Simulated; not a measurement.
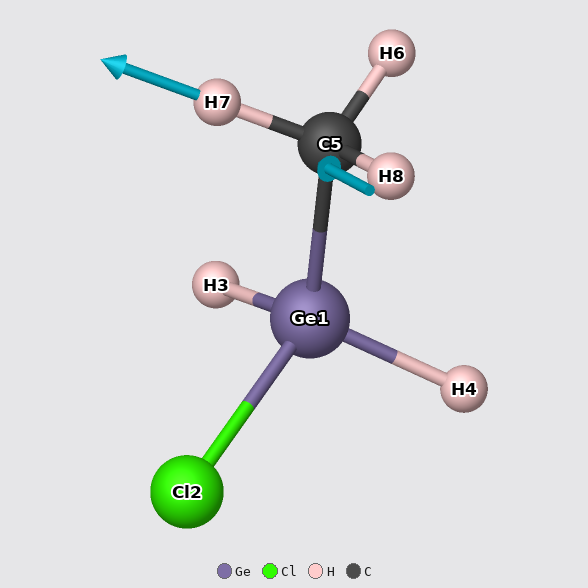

The arrows show one normal mode. Harmonic vibrations computed with RKS PBE0-D4/def2-TZVP at a stationary point of the same level.

Question: What kind of motion is it?

Answer: Mostly out-of-phase stretching of 2 C–H bonds.

Question: Estimate its harmonic wavenumber.

Answer: 3169 cm⁻¹; it is mode 18 of 18 counted from the lowest.

The PBE0-D4/def2-TZVP vibrational analysis behind this (8 atoms in its input) took 41 s of wall time on 8 threads of Arm Neoverse V1. The host was shared with other jobs. The program was a development build.
